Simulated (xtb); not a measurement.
# Geometry relaxation of AlH$_{2}$Br (part 1 of 3)

The run: geometry relaxation of AlH$_{2}$Br. Method and program: GFN2-xTB (xtb 6.7.1).

The geometry comes from this level: GFN2-xTB.

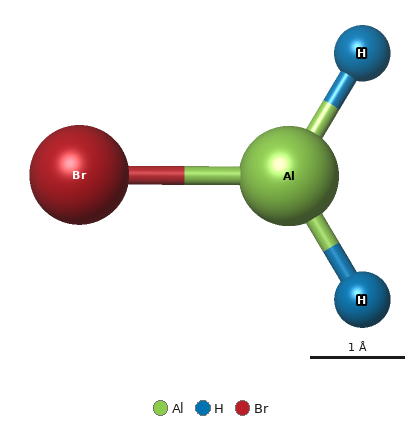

*The input geometry (ball-and-stick view, seen on its broad side). Sticks mark near contacts.*

Bond lengths as drawn: Al–Br 2.24 Å and Al–H 1.53 Å.

### Summary

| quantity | value |
| --- | --- |
| outcome | converged |
| electrons treated | 12 |
| total energy | −6.240307 hartree |
| dispersion energy | −0.001757 hartree |
| basis functions | 22 |
| HOMO | −11.94 eV |
| LUMO | −6.82 eV |
| zero-point energy | 0.013506 hartree |
| dipole moment | 3.15 D |
| wavenumbers, lowest and highest | 371 and 1851 cm⁻¹ |
| hardware | 1 thread of Intel Xeon (Granite Rapids), 16 GiB of memory available, shared host |
| peak memory | 0.07 GiB |

### Input file (start.xyz)
```
4
AlH2Br
Al     0.085960     0.143320     0.001240
H      1.619870     0.141230     0.011920
H     -0.640600     1.494120    -0.021230
Br    -1.065230    -1.778670     0.008060
```

### File xtb.inp
```
$chrg 0
$spin 0
$end
```

Launch command:
```bash
xtb start.xyz -I xtb.inp --gfn 2 --ohess vtight -P 1 | tee run.log
```

### The program's output
```
* xtb version 6.7.1
   ID    Z sym.   atoms
    1   13 Al     1
    2    1 H      2, 3
    3   35 Br     4

           -------------------------------------------------
          |                Calculation Setup                |
           -------------------------------------------------

          program call               : xtb start.xyz -I xtb.inp --gfn 2 --ohess vtight -P 1
          coordinate file            : start.xyz
          omp threads                :                     1

           -------------------------------------------------
          |                 G F N 2 - x T B                 |
           -------------------------------------------------

      * Hamiltonian:
        H0-scaling (s, p, d)           1.850000    2.230000    2.230000
        zeta-weighting                 0.500000
      * Dispersion:
        s8                             2.700000
        a1                             0.520000
        a2                             5.000000
        s9                             5.000000
      * Repulsion:
        kExp                           1.500000    1.000000
        rExp                           1.000000
      * Coulomb:
        alpha                          2.000000
        third order                    shell-resolved
        anisotropic                    true
        a3                             3.000000
        a5                             4.000000
        cn-shift                       1.200000
        cn-exp                         4.000000
        max-rad                        5.000000

          ...................................................
          :                      SETUP                      :
          :.................................................:
          :  # basis functions                  22          :
          :  # atomic orbitals                  20          :
          :  # shells                            8          :
          :  # electrons                        12          :
          :  max. iterations                   250          :
          :  Hamiltonian                  GFN2-xTB          :
          :  restarted?                      false          :
          :  GBSA solvation                  false          :
          :  PC potential                    false          :
          :  electronic temp.          300.0000000     K    :
          :  accuracy                    1.0000000          :
          :  -> integral cutoff          0.2500000E+02      :
          :  -> integral neglect         0.1000000E-07      :
          :  -> SCF convergence          0.1000000E-05 Eh   :
          :  -> wf. convergence          0.1000000E-03 e    :
          :  Broyden damping             0.4000000          :
          :  net charge                          0          :
          :  unpaired electrons                  0          :
          ...................................................

 iter      E             dE          RMSdq      gap      omega  full diag
   1     -6.2050205 -0.620502E+01  0.304E+01    4.65       0.0  T
   2     -6.2551640 -0.501435E-01  0.199E+01    4.90       1.0  T
   3     -6.2503464  0.481755E-02  0.668E+00    4.56       1.0  T
   4     -6.2663673 -0.160209E-01  0.231E+00    5.02       1.0  T
   5     -6.2667705 -0.403204E-03  0.866E-01    5.07       1.0  T
   6     -6.2670268 -0.256313E-03  0.698E-01    5.10       1.0  T
   7     -6.2667648  0.262033E-03  0.969E-01    5.21       1.0  T
   8     -6.2671487 -0.383892E-03  0.307E-01    5.09       1.0  T
   9     -6.2672349 -0.862166E-04  0.115E-01    5.12       1.0  T
  10     -6.2672409 -0.606022E-05  0.118E-02    5.12       4.2  T
  11     -6.2672410 -0.117766E-06  0.342E-03    5.12      14.6  T
  12     -6.2672411 -0.165317E-07  0.618E-04    5.12      80.9  T
  13     -6.2672411 -0.327447E-09  0.207E-04    5.13     241.8  T

   *** convergence criteria satisfied after 13 iterations ***

         #    Occupation            Energy/Eh            Energy/eV
      -------------------------------------------------------------
         1        2.0000           -0.8507203             -23.1493
         2        2.0000           -0.5416695             -14.7396
         3        2.0000           -0.4566573             -12.4263
         4        2.0000           -0.4529005             -12.3241
         5        2.0000           -0.4508919             -12.2694
         6        2.0000           -0.4388193             -11.9409 (HOMO)
         7                         -0.2504778              -6.8158 (LUMO)
         8                         -0.2309543              -6.2846
         9                         -0.2007668              -5.4631
        10                         -0.1718800              -4.6771
        11                         -0.1532187              -4.1693
       ...                                ...                  ...
        20                          1.4643155              39.8461
      -------------------------------------------------------------
                  HL-Gap            0.1883415 Eh            5.1250 eV
             Fermi-level           -0.3446485 Eh           -9.3784 eV

 SCC (total)                   0 d,  0 h,  0 min,  0.002 sec
 SCC setup                      ...        0 min,  0.000 sec (  2.557%)
 Dispersion                     ...        0 min,  0.000 sec (  0.694%)
 classical contributions        ...        0 min,  0.000 sec (  0.319%)
 integral evaluation            ...        0 min,  0.000 sec ( 18.126%)
 iterations                     ...        0 min,  0.001 sec ( 55.775%)
 molecular gradient             ...        0 min,  0.000 sec ( 20.767%)
 printout                       ...        0 min,  0.000 sec (  1.471%)

         :::::::::::::::::::::::::::::::::::::::::::::::::::::
         ::                     SUMMARY                     ::
         :::::::::::::::::::::::::::::::::::::::::::::::::::::
         :: total energy              -6.240305724421 Eh    ::
         :: gradient norm              0.000520409801 Eh/a0 ::
         :: HOMO-LUMO gap              5.125033877247 eV    ::
         ::.................................................::
         :: SCC energy                -6.267240943720 Eh    ::
         :: -> isotropic ES            0.032032054633 Eh    ::
         :: -> anisotropic ES          0.001284503215 Eh    ::
         :: -> anisotropic XC         -0.016846835183 Eh    ::
         :: -> dispersion             -0.001758098756 Eh    ::
         :: repulsion energy           0.026935219300 Eh    ::
         :: add. restraining           0.000000000000 Eh    ::
         :: total charge              -0.000000000000 e     ::
         :::::::::::::::::::::::::::::::::::::::::::::::::::::

      -----------------------------------------------------------
     |                   =====================                   |
     |                        A N C O P T                        |
     |                   =====================                   |
     |               Approximate Normal Coordinate               |
     |                Rational Function Optimizer                |
      -----------------------------------------------------------
      -----------------------------------------------------------
     |                   =====================                   |
     |                        A N C O P T                        |
     |                   =====================                   |
     |               Approximate Normal Coordinate               |
     |                Rational Function Optimizer                |
      -----------------------------------------------------------

          ...................................................
          :                      SETUP                      :
          :.................................................:
          :   optimization level         verytight          :
          :   max. optcycles                   200          :
          :   ANC micro-cycles                  20          :
          :   degrees of freedom                 6          :
          :.................................................:
          :   RF solver                   davidson          :
          :   write xtbopt.log                true          :
          :   linear?                        false          :
          :   energy convergence         0.1000000E-06 Eh   :
          :   grad. convergence          0.2000000E-03 Eh/α :
          :   maxmium RF displ.          1.0000000          :
          :   Hlow (freq-cutoff)         0.1000000E-01      :
          :   Hmax (freq-cutoff)         5.0000000          :
          :   S6 in model hess.         20.0000000          :
          ...................................................

generating ANC from exact Hessian ...
Using Lindh-Hessian (1995)
 Shifting diagonal of input Hessian by    9.8171314072498933E-003
 Lowest  eigenvalues of input Hessian
    0.000000    0.000000    0.000000    0.000000    0.000000    0.000000
    0.010000    0.013971    0.021892    0.111932    0.329252    0.461520
 Highest eigenvalues
    0.010000    0.013971    0.021892    0.111932    0.329252    0.461520

........................................................................
.............................. CYCLE    1 ..............................
........................................................................

 iter      E             dE          RMSdq      gap      omega  full diag
   1     -6.2672411 -0.626724E+01  0.252E-05    5.13       0.0  T
   2     -6.2672411 -0.327738E-12  0.215E-05    5.13    2328.1  T
   3     -6.2672411 -0.479616E-13  0.733E-06    5.13    6823.7  T
     SCC iter.                  ...        0 min,  0.000 sec
     gradient                   ...        0 min,  0.000 sec
 * total energy  :    -6.2403057 Eh     change       -0.4822454E-10 Eh
   gradient norm :     0.0005169 Eh/α   predicted     0.0000000E+00 (-100.00%)
   displ. norm   :     0.0358840 α      lambda       -0.6703522E-05
   maximum displ.:     0.0354826 α      in ANC's #1, #3, #4, ...

........................................................................
.............................. CYCLE    2 ..............................
........................................................................

 iter      E             dE          RMSdq      gap      omega  full diag
   1     -6.2669818 -0.626698E+01  0.280E-01    5.12       0.0  T
   2     -6.2670142 -0.323934E-04  0.112E-01    5.11       1.0  T
   3     -6.2670147 -0.503664E-06  0.707E-02    5.11       1.0  T
   4     -6.2670148 -0.554146E-07  0.203E-02    5.11       2.5  T
   5     -6.2670149 -0.123072E-06  0.954E-03    5.11       5.2  T
   6     -6.2670149 -0.189399E-07  0.501E-03    5.11      10.0  T
   7     -6.2670149 -0.893187E-08  0.157E-03    5.11      31.9  T
   8     -6.2670149 -0.861452E-09  0.696E-04    5.11      71.9  T
   9     -6.2670149 -0.181174E-09  0.218E-04    5.11     229.6  T
     SCC iter.                  ...        0 min,  0.000 sec
     gradient                   ...        0 min,  0.000 sec
 * total energy  :    -6.2402788 Eh     change        0.2697097E-04 Eh
   gradient norm :     0.0019631 Eh/α   predicted    -0.3354458E-05 (-112.44%)
   displ. norm   :     0.0323372 α      lambda       -0.3735983E-04
   maximum displ.:     0.0323117 α      in ANC's #1, #4, #3, ...

........................................................................
.............................. CYCLE    3 ..............................
........................................................................

 iter      E             dE          RMSdq      gap      omega  full diag
   1     -6.2671076 -0.626711E+01  0.248E-01    5.12       0.0  T
   2     -6.2671344 -0.267600E-04  0.980E-02    5.12       1.0  T
   3     -6.2671348 -0.384506E-06  0.621E-02    5.12       1.0  T
   4     -6.2671348 -0.660880E-08  0.199E-02    5.12       2.5  T
   5     -6.2671349 -0.132985E-06  0.804E-03    5.12       6.2  T
   6     -6.2671349 -0.138126E-07  0.354E-03    5.12      14.1  T
   7     -6.2671349 -0.468707E-08  0.136E-03    5.12      36.8  T
   8     -6.2671349 -0.798567E-09  0.352E-04    5.12     142.1  T
   9     -6.2671349 -0.266702E-10  0.813E-05    5.12     614.8  T
     SCC iter.                  ...        0 min,  0.000 sec
     gradient                   ...        0 min,  0.000 sec
 * total energy  :    -6.2403060 Eh     change       -0.2726611E-04 Eh
   gradient norm :     0.0005689 Eh/α   predicted    -0.1868852E-04 ( -31.46%)
   displ. norm   :     0.0081529 α      lambda       -0.2391639E-05
   maximum displ.:     0.0058046 α      in ANC's #4, #3, #1, ...

........................................................................
.............................. CYCLE    4 ..............................
........................................................................

 iter      E             dE          RMSdq      gap      omega  full diag
   1     -6.2674681 -0.626747E+01  0.955E-02    5.13       0.0  T
   2     -6.2674686 -0.566427E-06  0.449E-02    5.13       1.1  T
   3     -6.2674687 -0.334799E-07  0.323E-02    5.13       1.5  T
   4     -6.2674688 -0.119786E-06  0.111E-02    5.13       4.5  T
   5     -6.2674688 -0.236975E-07  0.442E-03    5.13      11.3  T
   6     -6.2674688 -0.414462E-08  0.367E-03    5.13      13.6  T
   7     -6.2674688 -0.555515E-08  0.965E-04    5.13      51.8  T
   8     -6.2674688 -0.181998E-09  0.297E-04    5.13     168.6  T
     SCC iter.                  ...        0 min,  0.000 sec
     gradient                   ...        0 min,  0.000 sec
 * total energy  :    -6.2403031 Eh     change        0.2966123E-05 Eh
   gradient norm :     0.0015927 Eh/α   predicted    -0.1193914E-05 (-140.25%)
   displ. norm   :     0.0052062 α      lambda       -0.4665560E-05
   maximum displ.:     0.0044235 α      in ANC's #4, #3, #5, ...

........................................................................
.............................. CYCLE    5 ..............................
........................................................................

 iter      E             dE          RMSdq      gap      omega  full diag
   1     -6.2672102 -0.626721E+01  0.560E-02    5.12       0.0  T
   2     -6.2672104 -0.280225E-06  0.236E-02    5.12       2.1  T
   3     -6.2672105 -0.503307E-07  0.202E-02    5.13       2.5  T
   4     -6.2672105 -0.549531E-07  0.809E-03    5.13       6.2  T
   5     -6.2672106 -0.110127E-07  0.334E-03    5.13      15.0  T
   6     -6.2672106 -0.230124E-08  0.258E-03    5.13      19.4  T
   7     -6.2672106 -0.273428E-08  0.575E-04    5.13      87.0  T
   8     -6.2672106 -0.542180E-10  0.188E-04    5.13     266.6  T
     SCC iter.                  ...        0 min,  0.000 sec
     gradient                   ...        0 min,  0.000 sec
 * total energy  :    -6.2403065 Eh     change       -0.3458272E-05 Eh
   gradient norm :     0.0000428 Eh/α   predicted    -0.2334837E-05 ( -32.49%)
   displ. norm   :     0.0022719 α      lambda       -0.5339376E-07
   maximum displ.:     0.0022536 α      in ANC's #3, #2, #4, ...

........................................................................
.............................. CYCLE    6 ..............................
........................................................................

 iter      E             dE          RMSdq      gap      omega  full diag
   1     -6.2672277 -0.626723E+01  0.229E-02    5.13       0.0  T
   2     -6.2672277 -0.236250E-07  0.214E-02    5.13       2.3  T
   3     -6.2672277 -0.899496E-08  0.113E-02    5.13       4.4  T
   4     -6.2672277 -0.201354E-08  0.192E-03    5.13      26.1  T
   5     -6.2672277 -0.602004E-09  0.436E-04    5.13     114.6  T
   6     -6.2672277 -0.245937E-10  0.776E-05    5.13     644.5  T
     SCC iter.                  ...        0 min,  0.000 sec
     gradient                   ...        0 min,  0.000 sec
 * total energy  :    -6.2403065 Eh     change        0.1848749E-07 Eh
   gradient norm :     0.0000533 Eh/α   predicted    -0.2551685E-07 (-238.02%)
   displ. norm   :     0.0013681 α      lambda       -0.4546696E-07
   maximum displ.:     0.0013634 α      in ANC's #3, #4, #2, ...

........................................................................
.............................. CYCLE    7 ..............................
........................................................................
```

Timing: the xtb run behind this (4 atoms in its input) took 0.05 s of wall time on one thread of Intel Xeon 6975P-C (Granite Rapids). The machine was shared, so the time is rough.
